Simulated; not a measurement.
# Molecular dynamics, with input and output: C4H12OSi (part 1 of 5)

- system: C4H12OSi
- method: RKS PBE0/STO-3G

It belongs to a series of runs on one base structure; here: dynamics from the start. Figures and captions count atoms from 1; the log counts them from 0 in places.

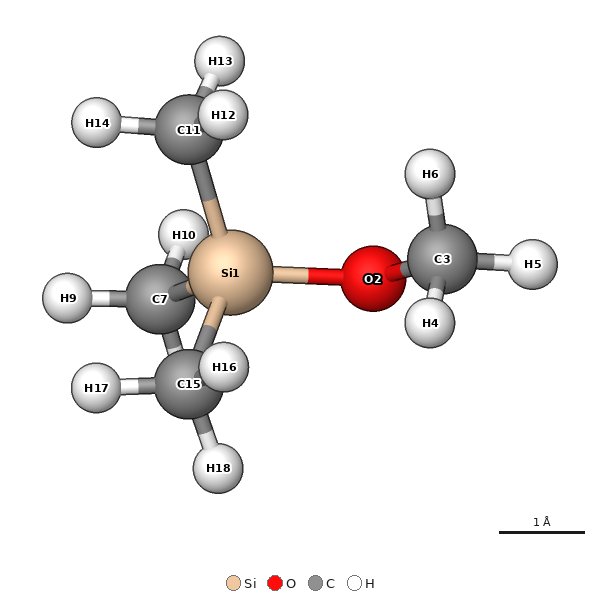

The input geometry (ball-and-stick view, seen at a tilt; atoms are numbered from 1 in the order of the input).

Input:
```yaml
crystal:
  periodic: [false, false, false]
  atoms:
    - { symbol: Si, position_ang: [0.011104, -0.063813, 0.015769] }
    - { symbol: O, position_ang: [0.213763, -0.284667, 1.707863] }
    - { symbol: C, position_ang: [-1.054404, -0.385122, 2.394919] }
    - { symbol: H, position_ang: [-1.673808, -1.247971, 2.068994] }
    - { symbol: H, position_ang: [-0.842184, -0.525952, 3.471209] }
    - { symbol: H, position_ang: [-1.68677, 0.523792, 2.303294] }
    - { symbol: C, position_ang: [1.75615, 0.044941, -0.637788] }
    - { symbol: H, position_ang: [2.32015, -0.86454, -0.411626] }
    - { symbol: H, position_ang: [1.7629, 0.180311, -1.723339] }
    - { symbol: H, position_ang: [2.293098, 0.887836, -0.193263] }
    - { symbol: C, position_ang: [-0.927619, 1.512727, -0.36366] }
    - { symbol: H, position_ang: [-1.97986, 1.44275, -0.073608] }
    - { symbol: H, position_ang: [-0.493372, 2.371773, 0.156284] }
    - { symbol: H, position_ang: [-0.895918, 1.724805, -1.436658] }
    - { symbol: C, position_ang: [-0.887336, -1.511924, -0.762671] }
    - { symbol: H, position_ang: [-1.936774, -1.555046, -0.456728] }
    - { symbol: H, position_ang: [-0.865966, -1.429939, -1.853877] }
    - { symbol: H, position_ang: [-0.420253, -2.464062, -0.492915] }
basis:
  gaussian: { orbitals: STO-3G }
hamiltonian:
  xc: pbe0
md:
  timestep: 0.5
  n_steps: 461
  ensemble: nvt_langevin
  temperature: 50.0
  initial_velocities: maxwell_boltzmann
  seed: 619677
  friction: 0.05
```

Machine: 1 thread of Arm Neoverse V2, 24 GiB of memory available, shared host.

Launch command:
```bash
dft run input.yaml --threads 1 --pin off --max-ram 2048MiB --backend cpu --events-out ev --progress --plain --runs-dir out
```

Output:
```
Engine: dft, aarch64-unknown-linux-gnu
Functional definition: PBE0
  parameter a = 0.25
  parameter kappa = 0.804
  parameter beta = 0.06672455060314922
  exchange = (1 - a)*pbe_x(kappa = kappa, mu = beta*pi^2/3) + a*exact_x
  correlation = pbe_c(beta = beta)
676 factors; integrals over basis functions are off by at most 1.7e-5 eV
mean field evaluation 1: about -14088.0752 eV, gradient 2.3e1 eV
mean field evaluation 2: about -14088.0315 eV, gradient 2.5e1 eV
mean field evaluation 4: about -14089.7353 eV, gradient 7.4e-1 eV
mean field evaluation 8: about -14089.6522 eV, gradient 8.3e-3 eV
mean field -14089.65219383 eV, -517.7851678139 hartree, gradient 1.8e-5 eV, S^2 0.000000; 0 other end points of the search recorded, 0 dependent functions left out
the calculation of the forces begins
reference -14089.65221680 eV, -517.7851686583 hartree; 29, 29 occupied and 17, 17 virtual orbitals, 676 factors
md step     0: t =     0.00 fs  T =    47.2 K  F+E_penalty+E_count = -14089.65219383 eV  E_kin = 0.109871 eV  (21 SCF iters)
these checks for a lower state are left out or cut short: starts, cluster_reference, orbital_swaps, neighbouring_geometries, increment
676 factors; integrals over basis functions are off by at most 1.7e-5 eV
mean field evaluation 16: about -14089.6483 eV, gradient 2.9e-4 eV
mean field -14089.64833565 eV, -517.7850260287 hartree, gradient 9.3e-6 eV, S^2 0.000000; 0 other end points of the search recorded, 0 dependent functions left out
the calculation of the forces begins
reference -14089.64835862 eV, -517.7850268727 hartree; 29, 29 occupied and 17, 17 virtual orbitals, 676 factors
md step     1: t =     0.50 fs  T =    48.6 K  F+E_penalty+E_count = -14089.64833565 eV  E_kin = 0.113163 eV  (21 SCF iters)
[... from here on the SCF iterations and repeated set-up lines of each step are left out, up to the last step ...]
md step     2: t =     1.00 fs  T =    46.2 K  F+E_penalty+E_count = -14089.63832069 eV  E_kin = 0.107442 eV  (21 SCF iters)
md step     3: t =     1.50 fs  T =    40.6 K  F+E_penalty+E_count = -14089.62556582 eV  E_kin = 0.094386 eV  (21 SCF iters)
md step     4: t =     2.00 fs  T =    35.9 K  F+E_penalty+E_count = -14089.61394157 eV  E_kin = 0.083505 eV  (21 SCF iters)
md step     5: t =     2.50 fs  T =    29.9 K  F+E_penalty+E_count = -14089.60644613 eV  E_kin = 0.069631 eV  (21 SCF iters)
md step     6: t =     3.00 fs  T =    30.7 K  F+E_penalty+E_count = -14089.60442347 eV  E_kin = 0.071529 eV  (20 SCF iters)
md step     7: t =     3.50 fs  T =    32.2 K  F+E_penalty+E_count = -14089.60489916 eV  E_kin = 0.074938 eV  (20 SCF iters)
md step     8: t =     4.00 fs  T =    34.7 K  F+E_penalty+E_count = -14089.60424783 eV  E_kin = 0.080807 eV  (20 SCF iters)
md step     9: t =     4.50 fs  T =    35.2 K  F+E_penalty+E_count = -14089.60066723 eV  E_kin = 0.081986 eV  (20 SCF iters)
md step    10: t =     5.00 fs  T =    34.7 K  F+E_penalty+E_count = -14089.59274244 eV  E_kin = 0.080831 eV  (20 SCF iters)
md step    11: t =     5.50 fs  T =    28.4 K  F+E_penalty+E_count = -14089.58287344 eV  E_kin = 0.066087 eV  (20 SCF iters)
md step    12: t =     6.00 fs  T =    23.6 K  F+E_penalty+E_count = -14089.57497647 eV  E_kin = 0.054975 eV  (19 SCF iters)
md step    13: t =     6.50 fs  T =    24.4 K  F+E_penalty+E_count = -14089.57231844 eV  E_kin = 0.056868 eV  (19 SCF iters)
md step    14: t =     7.00 fs  T =    29.8 K  F+E_penalty+E_count = -14089.57762641 eV  E_kin = 0.069303 eV  (19 SCF iters)
md step    15: t =     7.50 fs  T =    36.7 K  F+E_penalty+E_count = -14089.58978312 eV  E_kin = 0.085378 eV  (20 SCF iters)
md step    16: t =     8.00 fs  T =    41.7 K  F+E_penalty+E_count = -14089.60308096 eV  E_kin = 0.096911 eV  (19 SCF iters)
md step    17: t =     8.50 fs  T =    47.6 K  F+E_penalty+E_count = -14089.61382168 eV  E_kin = 0.110765 eV  (19 SCF iters)
md step    18: t =     9.00 fs  T =    49.9 K  F+E_penalty+E_count = -14089.61983243 eV  E_kin = 0.116123 eV  (19 SCF iters)
md step    19: t =     9.50 fs  T =    49.2 K  F+E_penalty+E_count = -14089.61896128 eV  E_kin = 0.114370 eV  (19 SCF iters)
md step    20: t =    10.00 fs  T =    49.0 K  F+E_penalty+E_count = -14089.61220436 eV  E_kin = 0.113920 eV  (19 SCF iters)
md step    21: t =    10.50 fs  T =    48.4 K  F+E_penalty+E_count = -14089.60247212 eV  E_kin = 0.112680 eV  (22 SCF iters)
md step    22: t =    11.00 fs  T =    41.6 K  F+E_penalty+E_count = -14089.59377514 eV  E_kin = 0.096754 eV  (19 SCF iters)
md step    23: t =    11.50 fs  T =    38.4 K  F+E_penalty+E_count = -14089.58934673 eV  E_kin = 0.089340 eV  (19 SCF iters)
md step    24: t =    12.00 fs  T =    34.6 K  F+E_penalty+E_count = -14089.58950530 eV  E_kin = 0.080487 eV  (19 SCF iters)
md step    25: t =    12.50 fs  T =    33.0 K  F+E_penalty+E_count = -14089.59251056 eV  E_kin = 0.076806 eV  (19 SCF iters)
md step    26: t =    13.00 fs  T =    38.4 K  F+E_penalty+E_count = -14089.59686209 eV  E_kin = 0.089410 eV  (19 SCF iters)
md step    27: t =    13.50 fs  T =    37.9 K  F+E_penalty+E_count = -14089.60104563 eV  E_kin = 0.088201 eV  (19 SCF iters)
md step    28: t =    14.00 fs  T =    36.1 K  F+E_penalty+E_count = -14089.60262782 eV  E_kin = 0.084090 eV  (19 SCF iters)
md step    29: t =    14.50 fs  T =    36.6 K  F+E_penalty+E_count = -14089.60120589 eV  E_kin = 0.085068 eV  (19 SCF iters)
md step    30: t =    15.00 fs  T =    32.4 K  F+E_penalty+E_count = -14089.59813846 eV  E_kin = 0.075468 eV  (19 SCF iters)
md step    31: t =    15.50 fs  T =    32.3 K  F+E_penalty+E_count = -14089.59492587 eV  E_kin = 0.075216 eV  (19 SCF iters)
md step    32: t =    16.00 fs  T =    32.1 K  F+E_penalty+E_count = -14089.59290779 eV  E_kin = 0.074683 eV  (20 SCF iters)
md step    33: t =    16.50 fs  T =    33.4 K  F+E_penalty+E_count = -14089.59302542 eV  E_kin = 0.077809 eV  (20 SCF iters)
md step    34: t =    17.00 fs  T =    32.6 K  F+E_penalty+E_count = -14089.59521915 eV  E_kin = 0.075905 eV  (19 SCF iters)
md step    35: t =    17.50 fs  T =    38.7 K  F+E_penalty+E_count = -14089.59863757 eV  E_kin = 0.089968 eV  (20 SCF iters)
md step    36: t =    18.00 fs  T =    36.3 K  F+E_penalty+E_count = -14089.60174657 eV  E_kin = 0.084375 eV  (19 SCF iters)
md step    37: t =    18.50 fs  T =    35.5 K  F+E_penalty+E_count = -14089.60287075 eV  E_kin = 0.082634 eV  (19 SCF iters)
md step    38: t =    19.00 fs  T =    32.5 K  F+E_penalty+E_count = -14089.60211837 eV  E_kin = 0.075530 eV  (19 SCF iters)
md step    39: t =    19.50 fs  T =    30.3 K  F+E_penalty+E_count = -14089.59963641 eV  E_kin = 0.070509 eV  (20 SCF iters)
md step    40: t =    20.00 fs  T =    28.4 K  F+E_penalty+E_count = -14089.59459308 eV  E_kin = 0.066190 eV  (20 SCF iters)
md step    41: t =    20.50 fs  T =    25.0 K  F+E_penalty+E_count = -14089.58912349 eV  E_kin = 0.058192 eV  (20 SCF iters)
md step    42: t =    21.00 fs  T =    25.0 K  F+E_penalty+E_count = -14089.58500421 eV  E_kin = 0.058074 eV  (20 SCF iters)
md step    43: t =    21.50 fs  T =    27.8 K  F+E_penalty+E_count = -14089.58272597 eV  E_kin = 0.064747 eV  (20 SCF iters)
md step    44: t =    22.00 fs  T =    30.7 K  F+E_penalty+E_count = -14089.58180454 eV  E_kin = 0.071362 eV  (22 SCF iters)
md step    45: t =    22.50 fs  T =    32.1 K  F+E_penalty+E_count = -14089.58115590 eV  E_kin = 0.074786 eV  (19 SCF iters)
md step    46: t =    23.00 fs  T =    31.0 K  F+E_penalty+E_count = -14089.58068741 eV  E_kin = 0.072074 eV  (20 SCF iters)
md step    47: t =    23.50 fs  T =    31.4 K  F+E_penalty+E_count = -14089.57983304 eV  E_kin = 0.072952 eV  (19 SCF iters)
md step    48: t =    24.00 fs  T =    32.8 K  F+E_penalty+E_count = -14089.57786013 eV  E_kin = 0.076337 eV  (19 SCF iters)
md step    49: t =    24.50 fs  T =    35.1 K  F+E_penalty+E_count = -14089.57469789 eV  E_kin = 0.081571 eV  (19 SCF iters)
md step    50: t =    25.00 fs  T =    35.6 K  F+E_penalty+E_count = -14089.57153872 eV  E_kin = 0.082799 eV  (19 SCF iters)
md step    51: t =    25.50 fs  T =    38.3 K  F+E_penalty+E_count = -14089.56777501 eV  E_kin = 0.089050 eV  (20 SCF iters)
md step    52: t =    26.00 fs  T =    42.1 K  F+E_penalty+E_count = -14089.56397966 eV  E_kin = 0.098058 eV  (20 SCF iters)
md step    53: t =    26.50 fs  T =    44.3 K  F+E_penalty+E_count = -14089.56085061 eV  E_kin = 0.102960 eV  (20 SCF iters)
md step    54: t =    27.00 fs  T =    45.8 K  F+E_penalty+E_count = -14089.55876787 eV  E_kin = 0.106533 eV  (20 SCF iters)
md step    55: t =    27.50 fs  T =    46.2 K  F+E_penalty+E_count = -14089.55841140 eV  E_kin = 0.107562 eV  (20 SCF iters)
md step    56: t =    28.00 fs  T =    49.2 K  F+E_penalty+E_count = -14089.55895024 eV  E_kin = 0.114388 eV  (19 SCF iters)
md step    57: t =    28.50 fs  T =    47.2 K  F+E_penalty+E_count = -14089.56008520 eV  E_kin = 0.109877 eV  (19 SCF iters)
md step    58: t =    29.00 fs  T =    50.4 K  F+E_penalty+E_count = -14089.56160857 eV  E_kin = 0.117200 eV  (20 SCF iters)
md step    59: t =    29.50 fs  T =    52.9 K  F+E_penalty+E_count = -14089.56322529 eV  E_kin = 0.123108 eV  (21 SCF iters)
md step    60: t =    30.00 fs  T =    50.6 K  F+E_penalty+E_count = -14089.56298180 eV  E_kin = 0.117671 eV  (21 SCF iters)
md step    61: t =    30.50 fs  T =    52.7 K  F+E_penalty+E_count = -14089.56103291 eV  E_kin = 0.122720 eV  (21 SCF iters)
md step    62: t =    31.00 fs  T =    51.1 K  F+E_penalty+E_count = -14089.55866297 eV  E_kin = 0.118832 eV  (21 SCF iters)
md step    63: t =    31.50 fs  T =    51.1 K  F+E_penalty+E_count = -14089.55695382 eV  E_kin = 0.118781 eV  (21 SCF iters)
md step    64: t =    32.00 fs  T =    49.9 K  F+E_penalty+E_count = -14089.55486077 eV  E_kin = 0.116041 eV  (20 SCF iters)
md step    65: t =    32.50 fs  T =    52.1 K  F+E_penalty+E_count = -14089.55225731 eV  E_kin = 0.121179 eV  (19 SCF iters)
md step    66: t =    33.00 fs  T =    55.9 K  F+E_penalty+E_count = -14089.54966187 eV  E_kin = 0.130083 eV  (20 SCF iters)
md step    67: t =    33.50 fs  T =    51.3 K  F+E_penalty+E_count = -14089.54782053 eV  E_kin = 0.119276 eV  (22 SCF iters)
md step    68: t =    34.00 fs  T =    53.8 K  F+E_penalty+E_count = -14089.54744891 eV  E_kin = 0.125226 eV  (19 SCF iters)
md step    69: t =    34.50 fs  T =    55.6 K  F+E_penalty+E_count = -14089.54450726 eV  E_kin = 0.129391 eV  (19 SCF iters)
md step    70: t =    35.00 fs  T =    53.3 K  F+E_penalty+E_count = -14089.54053091 eV  E_kin = 0.124003 eV  (19 SCF iters)
md step    71: t =    35.50 fs  T =    53.4 K  F+E_penalty+E_count = -14089.54095585 eV  E_kin = 0.124345 eV  (19 SCF iters)
md step    72: t =    36.00 fs  T =    55.6 K  F+E_penalty+E_count = -14089.54560757 eV  E_kin = 0.129264 eV  (19 SCF iters)
md step    73: t =    36.50 fs  T =    55.4 K  F+E_penalty+E_count = -14089.55054455 eV  E_kin = 0.128889 eV  (19 SCF iters)
md step    74: t =    37.00 fs  T =    57.8 K  F+E_penalty+E_count = -14089.55345401 eV  E_kin = 0.134455 eV  (20 SCF iters)
md step    75: t =    37.50 fs  T =    52.2 K  F+E_penalty+E_count = -14089.55164008 eV  E_kin = 0.121368 eV  (20 SCF iters)
md step    76: t =    38.00 fs  T =    49.8 K  F+E_penalty+E_count = -14089.54593555 eV  E_kin = 0.115837 eV  (20 SCF iters)
md step    77: t =    38.50 fs  T =    48.6 K  F+E_penalty+E_count = -14089.53945387 eV  E_kin = 0.113107 eV  (19 SCF iters)
md step    78: t =    39.00 fs  T =    50.1 K  F+E_penalty+E_count = -14089.53572892 eV  E_kin = 0.116547 eV  (19 SCF iters)
md step    79: t =    39.50 fs  T =    52.8 K  F+E_penalty+E_count = -14089.53664536 eV  E_kin = 0.122843 eV  (19 SCF iters)
md step    80: t =    40.00 fs  T =    61.9 K  F+E_penalty+E_count = -14089.54254148 eV  E_kin = 0.144094 eV  (19 SCF iters)
md step    81: t =    40.50 fs  T =    66.3 K  F+E_penalty+E_count = -14089.55094287 eV  E_kin = 0.154300 eV  (20 SCF iters)
md step    82: t =    41.00 fs  T =    69.9 K  F+E_penalty+E_count = -14089.55738395 eV  E_kin = 0.162525 eV  (20 SCF iters)
md step    83: t =    41.50 fs  T =    65.5 K  F+E_penalty+E_count = -14089.56131478 eV  E_kin = 0.152336 eV  (20 SCF iters)
md step    84: t =    42.00 fs  T =    69.5 K  F+E_penalty+E_count = -14089.56454097 eV  E_kin = 0.161723 eV  (20 SCF iters)
md step    85: t =    42.50 fs  T =    68.4 K  F+E_penalty+E_count = -14089.56439354 eV  E_kin = 0.159078 eV  (20 SCF iters)
md step    86: t =    43.00 fs  T =    64.3 K  F+E_penalty+E_count = -14089.55818596 eV  E_kin = 0.149540 eV  (20 SCF iters)
md step    87: t =    43.50 fs  T =    57.7 K  F+E_penalty+E_count = -14089.54834640 eV  E_kin = 0.134285 eV  (20 SCF iters)
md step    88: t =    44.00 fs  T =    51.6 K  F+E_penalty+E_count = -14089.53886139 eV  E_kin = 0.120104 eV  (20 SCF iters)
md step    89: t =    44.50 fs  T =    54.8 K  F+E_penalty+E_count = -14089.53128700 eV  E_kin = 0.127431 eV  (20 SCF iters)
md step    90: t =    45.00 fs  T =    51.1 K  F+E_penalty+E_count = -14089.52572433 eV  E_kin = 0.118910 eV  (22 SCF iters)
md step    91: t =    45.50 fs  T =    44.6 K  F+E_penalty+E_count = -14089.52135348 eV  E_kin = 0.103831 eV  (21 SCF iters)
md step    92: t =    46.00 fs  T =    51.1 K  F+E_penalty+E_count = -14089.51985658 eV  E_kin = 0.118832 eV  (21 SCF iters)
md step    93: t =    46.50 fs  T =    48.5 K  F+E_penalty+E_count = -14089.52202515 eV  E_kin = 0.112802 eV  (20 SCF iters)
md step    94: t =    47.00 fs  T =    53.2 K  F+E_penalty+E_count = -14089.52537373 eV  E_kin = 0.123739 eV  (19 SCF iters)
md step    95: t =    47.50 fs  T =    51.1 K  F+E_penalty+E_count = -14089.52665888 eV  E_kin = 0.118805 eV  (19 SCF iters)
md step    96: t =    48.00 fs  T =    52.3 K  F+E_penalty+E_count = -14089.52463265 eV  E_kin = 0.121769 eV  (19 SCF iters)
md step    97: t =    48.50 fs  T =    50.9 K  F+E_penalty+E_count = -14089.51939497 eV  E_kin = 0.118407 eV  (19 SCF iters)
md step    98: t =    49.00 fs  T =    52.6 K  F+E_penalty+E_count = -14089.51335394 eV  E_kin = 0.122297 eV  (19 SCF iters)
md step    99: t =    49.50 fs  T =    57.7 K  F+E_penalty+E_count = -14089.51112836 eV  E_kin = 0.134236 eV  (20 SCF iters)
md step   100: t =    50.00 fs  T =    61.6 K  F+E_penalty+E_count = -14089.51504842 eV  E_kin = 0.143386 eV  (20 SCF iters)
md step   101: t =    50.50 fs  T =    65.2 K  F+E_penalty+E_count = -14089.52360345 eV  E_kin = 0.151678 eV  (20 SCF iters)
md step   102: t =    51.00 fs  T =    71.2 K  F+E_penalty+E_count = -14089.53577664 eV  E_kin = 0.165734 eV  (20 SCF iters)
md step   103: t =    51.50 fs  T =    81.5 K  F+E_penalty+E_count = -14089.54924087 eV  E_kin = 0.189598 eV  (20 SCF iters)
md step   104: t =    52.00 fs  T =    84.7 K  F+E_penalty+E_count = -14089.55862301 eV  E_kin = 0.197034 eV  (20 SCF iters)
md step   105: t =    52.50 fs  T =    81.5 K  F+E_penalty+E_count = -14089.56129835 eV  E_kin = 0.189577 eV  (20 SCF iters)
md step   106: t =    53.00 fs  T =    76.7 K  F+E_penalty+E_count = -14089.55864790 eV  E_kin = 0.178417 eV  (20 SCF iters)
md step   107: t =    53.50 fs  T =    74.1 K  F+E_penalty+E_count = -14089.55332268 eV  E_kin = 0.172320 eV  (20 SCF iters)
md step   108: t =    54.00 fs  T =    73.4 K  F+E_penalty+E_count = -14089.55154738 eV  E_kin = 0.170701 eV  (20 SCF iters)
md step   109: t =    54.50 fs  T =    69.5 K  F+E_penalty+E_count = -14089.55474769 eV  E_kin = 0.161815 eV  (20 SCF iters)
md step   110: t =    55.00 fs  T =    68.4 K  F+E_penalty+E_count = -14089.55856316 eV  E_kin = 0.159087 eV  (19 SCF iters)
md step   111: t =    55.50 fs  T =    67.9 K  F+E_penalty+E_count = -14089.56025893 eV  E_kin = 0.157925 eV  (19 SCF iters)
md step   112: t =    56.00 fs  T =    67.5 K  F+E_penalty+E_count = -14089.55888397 eV  E_kin = 0.157025 eV  (19 SCF iters)
md step   113: t =    56.50 fs  T =    69.5 K  F+E_penalty+E_count = -14089.55391798 eV  E_kin = 0.161704 eV  (22 SCF iters)
md step   114: t =    57.00 fs  T =    69.1 K  F+E_penalty+E_count = -14089.54545982 eV  E_kin = 0.160692 eV  (19 SCF iters)
md step   115: t =    57.50 fs  T =    67.4 K  F+E_penalty+E_count = -14089.53655325 eV  E_kin = 0.156891 eV  (19 SCF iters)
md step   116: t =    58.00 fs  T =    69.1 K  F+E_penalty+E_count = -14089.52987867 eV  E_kin = 0.160671 eV  (19 SCF iters)
md step   117: t =    58.50 fs  T =    71.3 K  F+E_penalty+E_count = -14089.52570891 eV  E_kin = 0.165928 eV  (19 SCF iters)
md step   118: t =    59.00 fs  T =    67.6 K  F+E_penalty+E_count = -14089.52465270 eV  E_kin = 0.157354 eV  (20 SCF iters)
md step   119: t =    59.50 fs  T =    68.6 K  F+E_penalty+E_count = -14089.52425778 eV  E_kin = 0.159650 eV  (20 SCF iters)
md step   120: t =    60.00 fs  T =    71.5 K  F+E_penalty+E_count = -14089.52293007 eV  E_kin = 0.166458 eV  (19 SCF iters)
md step   121: t =    60.50 fs  T =    69.2 K  F+E_penalty+E_count = -14089.52303408 eV  E_kin = 0.160945 eV  (20 SCF iters)
md step   122: t =    61.00 fs  T =    75.3 K  F+E_penalty+E_count = -14089.52466231 eV  E_kin = 0.175305 eV  (20 SCF iters)
md step   123: t =    61.50 fs  T =    75.7 K  F+E_penalty+E_count = -14089.52414862 eV  E_kin = 0.176245 eV  (20 SCF iters)
md step   124: t =    62.00 fs  T =    68.2 K  F+E_penalty+E_count = -14089.52147599 eV  E_kin = 0.158745 eV  (20 SCF iters)
md step   125: t =    62.50 fs  T =    63.7 K  F+E_penalty+E_count = -14089.51909012 eV  E_kin = 0.148135 eV  (20 SCF iters)
md step   126: t =    63.00 fs  T =    62.2 K  F+E_penalty+E_count = -14089.51827417 eV  E_kin = 0.144641 eV  (20 SCF iters)
md step   127: t =    63.50 fs  T =    63.3 K  F+E_penalty+E_count = -14089.51971407 eV  E_kin = 0.147178 eV  (20 SCF iters)
md step   128: t =    64.00 fs  T =    67.5 K  F+E_penalty+E_count = -14089.52482645 eV  E_kin = 0.157159 eV  (20 SCF iters)
md step   129: t =    64.50 fs  T =    63.2 K  F+E_penalty+E_count = -14089.53130486 eV  E_kin = 0.147012 eV  (20 SCF iters)
md step   130: t =    65.00 fs  T =    58.7 K  F+E_penalty+E_count = -14089.53718239 eV  E_kin = 0.136558 eV  (20 SCF iters)
md step   131: t =    65.50 fs  T =    59.3 K  F+E_penalty+E_count = -14089.54231107 eV  E_kin = 0.137905 eV  (20 SCF iters)
md step   132: t =    66.00 fs  T =    58.8 K  F+E_penalty+E_count = -14089.54743641 eV  E_kin = 0.136868 eV  (19 SCF iters)
md step   133: t =    66.50 fs  T =    63.0 K  F+E_penalty+E_count = -14089.55194340 eV  E_kin = 0.146520 eV  (19 SCF iters)
md step   134: t =    67.00 fs  T =    63.2 K  F+E_penalty+E_count = -14089.55200459 eV  E_kin = 0.146990 eV  (19 SCF iters)
md step   135: t =    67.50 fs  T =    62.9 K  F+E_penalty+E_count = -14089.54753146 eV  E_kin = 0.146239 eV  (19 SCF iters)
md step   136: t =    68.00 fs  T =    62.5 K  F+E_penalty+E_count = -14089.54117977 eV  E_kin = 0.145498 eV  (22 SCF iters)
md step   137: t =    68.50 fs  T =    60.1 K  F+E_penalty+E_count = -14089.53491376 eV  E_kin = 0.139878 eV  (19 SCF iters)
md step   138: t =    69.00 fs  T =    62.0 K  F+E_penalty+E_count = -14089.53173313 eV  E_kin = 0.144281 eV  (19 SCF iters)
md step   139: t =    69.50 fs  T =    63.9 K  F+E_penalty+E_count = -14089.53365806 eV  E_kin = 0.148586 eV  (19 SCF iters)
md step   140: t =    70.00 fs  T =    66.2 K  F+E_penalty+E_count = -14089.54048842 eV  E_kin = 0.154059 eV  (19 SCF iters)
md step   141: t =    70.50 fs  T =    66.4 K  F+E_penalty+E_count = -14089.54728157 eV  E_kin = 0.154403 eV  (19 SCF iters)
md step   142: t =    71.00 fs  T =    68.8 K  F+E_penalty+E_count = -14089.55002879 eV  E_kin = 0.159961 eV  (19 SCF iters)
md step   143: t =    71.50 fs  T =    70.3 K  F+E_penalty+E_count = -14089.54681729 eV  E_kin = 0.163495 eV  (19 SCF iters)
```

Time and hardware: the PBE0/STO-3G dynamics run behind this (18 atoms in its input) took 29 min of wall time on one thread of Arm Neoverse V2. The machine was shared with other jobs. The program was a development build.
